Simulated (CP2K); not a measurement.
# C2H7BClO− (SMILES CO[BH2-]CCl): IPEA1-xTB

What is the energy change on altering one bond length of C2H7BClO− at IPEA1-xTB? 

Program for the calculation: CP2K 2026.2.

4 further runs of the same task are left out: 4 set aside as unsound or not needed.

### 1 The structure to begin with

C2H7BClO− has 12 atoms, charge -1, and is taken as a singlet. SMILES: `CO[BH2-]CCl`. Geometry: relaxed at GFN2-xTB. This is one conformer, not always the lowest.

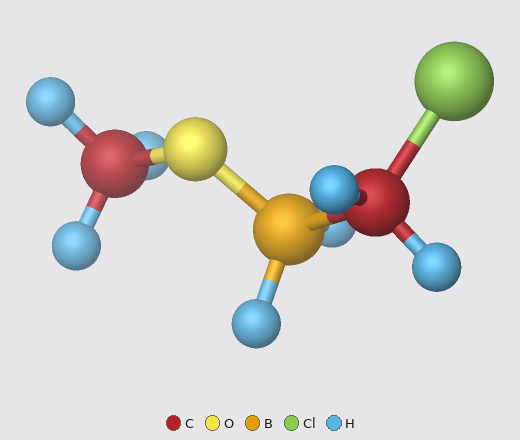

The structure, seen from a chosen angle (carbon red, oxygen yellow, boron amber, chlorine green, hydrogen blue).

### 2 A single-point energy at IPEA1-xTB

File qs.inp:

```
&force_eval
  method QS
  &dft
    charge -1
    &qs
      method XTB
      eps_default 1.0E-10
      &xtb
        gfn_type TBLITE
        &tblite
          method IPEA1
        &end tblite
        check_atomic_charges F
      &end xtb
    &end qs
    &poisson
      periodic NONE
      poisson_solver ANALYTIC
    &end poisson
    &scf
      scf_guess ATOMIC
      eps_scf 1.0E-07
      max_scf 150
      added_mos 2
      &diagonalization
        algorithm STANDARD
      &end diagonalization
      &mixing
        method DIRECT_P_MIXING
        alpha 0.4
      &end mixing
      &smear ON
        method FERMI_DIRAC
        electronic_temperature [K] 300
      &end smear
    &end scf
    &print
      &moments
        periodic F
        reference COM
        max_moment 1
      &end moments
      &mo ON
        energies T
        occupation_numbers T
        ndigits 6
        &each
          qs_scf 0
        &end each
        add_last NUMERIC
      &end mo
      &hirshfeld OFF
      &end hirshfeld
    &end print
  &end dft
  &subsys
    &cell
      abc 11.9 10.7 13.2
      periodic NONE
    &end cell
    &coord
      C      4.653730     5.533325     8.375065
      O      5.363350     6.005545     7.304185
      B      6.268650     4.975275     6.673785
      C      7.060290     5.711075     5.441545
      Cl     6.061200     6.024805     4.003415
      H      4.012120     6.337625     8.766945
      H      4.006460     4.675605     8.107875
      H      5.312420     5.187125     9.196585
      H      5.630820     4.007135     6.288495
      H      7.134020     4.616585     7.475115
      H      7.441190     6.692865     5.728885
      H      7.893540     5.110015     5.067125
    &end coord
  &end subsys
&end force_eval

&global
  project qs
  run_type ENERGY
  print_level MEDIUM
&end global
```

Command:

```sh
$ OMP_NUM_THREADS=1 cp2k.psmp -i qs.inp -o qs.out
```

Output:

```text
CP2K| version string:                                       CP2K version 2026.2
 CP2K| Input file name                                                    qs.inp

 GLOBAL| Basis set file name                                           BASIS_SET
 GLOBAL| Potential file name                                           POTENTIAL
 GLOBAL| Coordinate file name                                      __STD_INPUT__
 GLOBAL| Method name                                                        CP2K
 GLOBAL| Project name                                                         qs
 GLOBAL| Run type                                                         ENERGY
 GLOBAL| FFT library                                                       FFTW3
 GLOBAL| Diagonalization library                                       ScaLAPACK
 GLOBAL| Global print level                                               MEDIUM
 GLOBAL| Total number of message passing processes                             1
 GLOBAL| Number of threads for this process                                    1
 GLOBAL| CPU model name                                                  UNKNOWN

 CELL| Volume [angstrom^3]:                                          1680.756000
 CELL| Vector a [angstrom]:      11.900     0.000     0.000   |a| =    11.900000
 CELL| Vector b [angstrom]:       0.000    10.700     0.000   |b| =    10.700000
 CELL| Vector c [angstrom]:       0.000     0.000    13.200   |c| =    13.200000
 CELL| Angle (b,c), alpha [degree]:                                    90.000000
 CELL| Angle (a,c), beta  [degree]:                                    90.000000
 CELL| Angle (a,b), gamma [degree]:                                    90.000000
 CELL| Numerically orthorhombic:                                             YES
 CELL| Periodicity                                                          NONE

 GENERATE|  Preliminary Number of Bonds generated:                             0
 GENERATE|  Achieved consistency in connectivity generation.

                  #####   #####        #     #   #     #       #
                 #     # #     #      #    ##### #     #   # #####  ####
                 #     # #           #       #   ###   #       #   #    #
                 #     #  #####     #        #   #  #  #   #   #   ######
                 #   # #       #   #         #   #   # #   #   #   #
                 #    #  #     #  #          #   #  #  # # #   #    #   #
                  #### #  #####  #           #   ###   ##  #   #     ###

                                   IPEA1-xTB
                                 Version 0.0

 xTB| Parameter file                                             xTB1_parameters
 xTB| Basis expansion STO-NG                                                   6
 xTB| Basis expansion STO-NG for Hydrogen                                      4
 xTB| Repulsive pair potential accuracy                               0.1000E-09
 xTB| Repulsive enhancement factor                                      0.000000
 xTB| Halogen interaction potential                                            T
 xTB| Halogen interaction potential cutoff radius                         20.000
 xTB| Nonbonded interactions                                                   F
 xTB| vdW potential type:                                              DFTD3(BJ)
 xTB| D3 Dispersion: Parameter                                         dftd3.dat
 xTB| Huckel constants ks kp kd                        1.850     2.250     2.000
 xTB| Huckel constants ksp k2sh                                  2.080     2.850
 xTB| Mataga-Nishimoto exponent                                            2.000
 xTB| Repulsion potential exponent                                         1.500
 xTB| Coordination number scaling kcn(s) kcn(p) kc     0.006    -0.003    -0.005
 xTB| Electronegativity scaling                                           -0.007
 xTB| Halogen potential scaling kxr kx2                          1.300     0.440
 xTB| SCC mixer:                                                       AUTO
 xTB| tblite accuracy:                                                 1.000E+00
 xTB| tblite SCC mixer damping:                                            0.400
 xTB| tblite SCC mixer iterations:                                           250
 xTB| tblite SCC mixer memory:                                               250
 xTB| tblite SCC mixer solver:                                         GVD
 xTB| tblite SCC mixer omega0:                                         1.000E-02
 xTB| tblite SCC mixer min weight:                                     1.000E+00
 xTB| tblite SCC mixer max weight:                                     1.000E+05
 xTB| tblite SCC mixer weight factor:                                  1.000E-02

 ATOMIC KIND INFORMATION

  1. Atomic kind: C                                     Number of atoms:       2

     Orbital Basis Set                                                 C _STO-9G

       Number of orbital shell sets:                                           3
       Number of orbital shells:                                               3
       Number of primitive Cartesian functions:                               21
       Number of Cartesian basis functions:                                    5
       Number of spherical basis functions:                                    5
       Norm type:                                                              3

     AE Potential information for                                         Carbon
       Gaussian exponent of the core charge distribution:               3.373250
       Electronic configuration (s p d ...):                       2   2   0   0

[... 117 lines left out ...]
 POISSON| Solver                                                        ANALYTIC
 POISSON| Periodicity                                                       NONE

 Extrapolation method: initial_guess

 Number of electrons:                                                         32
 Number of occupied orbitals:                                                 16
 Number of molecular orbitals:                                                43

 Number of orbital functions:                                                 43
 Number of independent orbital functions:                                     43

 SCF WAVEFUNCTION OPTIMIZATION

  Step     Update method      Time    Convergence         Total energy    Change
  ------------------------------------------------------------------------------
     1 TBLite/Diag 0.40E+00    0.0     1.28323105       -18.4927018510 -1.85E+01
     2 TBLite/Diag 0.40E+00    0.0     1.42326176       -18.2752799128  2.17E-01
     3 TBLite/Diag 0.40E+00    0.0     0.30654825       -19.6063867410 -1.33E+00
     4 TBLite/Diag 0.40E+00    0.0     0.05855679       -19.7447195197 -1.38E-01
     5 TBLite/Diag 0.40E+00    0.0     0.01528866       -19.7671817514 -2.25E-02
     6 TBLite/Diag 0.40E+00    0.0     0.01218513       -19.7816147767 -1.44E-02
     7 TBLite/Diag 0.40E+00    0.0     0.05502865       -19.8177355499 -3.61E-02
     8 TBLite/Diag 0.40E+00    0.0     0.02006524       -19.8199822829 -2.25E-03
     9 TBLite/Diag 0.40E+00    0.0     0.00558917       -19.8199153447  6.69E-05
    10 TBLite/Diag 0.40E+00    0.0     0.00305219       -19.8199992677 -8.39E-05
    11 TBLite/Diag 0.40E+00    0.0     0.00048213       -19.8200020831 -2.82E-06
    12 TBLite/Diag 0.40E+00    0.0     0.00029794       -19.8200025354 -4.52E-07
    13 TBLite/Diag 0.40E+00    0.0     0.00002540       -19.8200025425 -7.13E-09
    14 TBLite/Diag 0.40E+00    0.0     0.00001658       -19.8200025443 -1.82E-09
    15 TBLite/Diag 0.40E+00    0.0     0.00000248       -19.8200025443  1.32E-11
    16 TBLite/Diag 0.40E+00    0.0     0.00000174       -19.8200025443 -1.64E-11
    17 TBLite/Diag 0.40E+00    0.0     0.00000003       -19.8200025443  3.55E-15

  *** SCF run converged in    17 steps ***

  Core Hamiltonian energy:                                    -20.08926494274080
  Repulsive potential energy:                                   0.18570709515170
  Electrostatic energy:                                         0.08720800379449
  Self-consistent dispersion energy:                            0.00000000000000
  Non-self consistent dispersion energy:                       -0.00365270054759
  Correction for halogen bonding:                               0.00000000000000
  Electronic entropic energy:                                  -0.00000000000000
  Fermi energy:                                                -0.12008010499080

  Total energy:                                               -19.82000254434221
  Total energy (extrapolated to T->0):                        -19.82000254434221

 MULLIKEN POPULATION ANALYSIS

  # Atom   Element   Kind        Atomic population                    Net charge
       1     C          1                 3.960571                      0.039429
       4     C          1                 3.997235                      0.002765
       2     O          2                 6.324182                     -0.324182
[... 8 lines of this table left out ...]
      12     H          5                 0.998638                      0.001362
 # Total charge                          32.000000                     -1.000000

 TB_DIPOLE| Dipole type                                             non-periodic
 TB_DIPOLE| Ref. Point [Bohr]      11.15370352      10.84029299      11.09305888
 TB_DIPOLE| Moment [a.u.]          -0.09404759       0.57337366      -0.55266600
 TB_DIPOLE| Moment [Debye]         -0.23904511       1.45737034      -1.40473672
 TB_DIPOLE| Derivative [a.u.]       0.00000000       0.00000000       0.00000000

 MO| EIGENVALUES AND OCCUPATION NUMBERS
 MO|
 MO|  Index      Eigenvalue [a.u.]        Eigenvalue [eV]             Occupation
 MO|      1              -0.847888             -23.072209               2.000000
 MO|      2              -0.782652             -21.297040               2.000000
 MO|      3              -0.640415             -17.426587               2.000000
[... 39 lines of this table left out ...]
 MO|     43              15.787851             429.609272               0.000000
 MO| Sum:                                                              32.000000
 MO| E(Fermi):           -0.120080 a.u.         -3.267546 eV
 MO| Band gap:            0.184968 a.u.          5.033222 eV

 ENERGY| Total FORCE_EVAL ( QS ) energy [hartree]            -19.820002544342206

 MEMORY| Estimated peak process memory [MiB]                                 143

 -------------------------------------------------------------------------------
 ----                             MULTIGRID INFO                            ----
 -------------------------------------------------------------------------------
 total grid count     :          8190              cutoff [a.u.]            1.00

 -------------------------------------------------------------------------------
 -                                                                             -
 -                                T I M I N G                                  -
 -                                                                             -
 -------------------------------------------------------------------------------
 SUBROUTINE                       CALLS  ASD         SELF TIME        TOTAL TIME
                                MAXIMUM       AVERAGE  MAXIMUM  AVERAGE  MAXIMUM
 CP2K                                 1  1.0    0.003    0.003    0.045    0.045
 qs_energies                          1  2.0    0.000    0.000    0.035    0.035
 scf_env_do_scf                       1  3.0    0.000    0.000    0.031    0.031
 scf_env_do_scf_inner_loop           17  4.0    0.001    0.001    0.031    0.031
 qs_scf_new_mos                      17  5.0    0.000    0.000    0.025    0.025
 calculate_dm_sparse                 18  6.0    0.000    0.000    0.013    0.013
 cp_dbcsr_plus_fm_fm_t               18  7.0    0.000    0.000    0.013    0.013
 dbcsr_multiply_generic              18  8.0    0.001    0.001    0.009    0.009
 qs_init_subsys                       1  2.0    0.002    0.002    0.007    0.007
 eigensolver                         18  6.0    0.001    0.001    0.006    0.006
 copy_dbcsr_to_fm                    35  6.4    0.000    0.000    0.005    0.005
 dbcsr_complete_redistribute         71  8.2    0.003    0.003    0.005    0.005
 make_m2s                            36  9.0    0.000    0.000    0.005    0.005
 cp_fm_syevd                         18  7.0    0.004    0.004    0.004    0.004
 qs_diis_b_step                      16  6.0    0.000    0.000    0.004    0.004
 -------------------------------------------------------------------------------

 -------------------------------------------------------------------------------
```

Run time: 0.28 s. Hardware: 1 thread of Arm Neoverse V1, shared host.

(Part 1 of 2 ends here.)
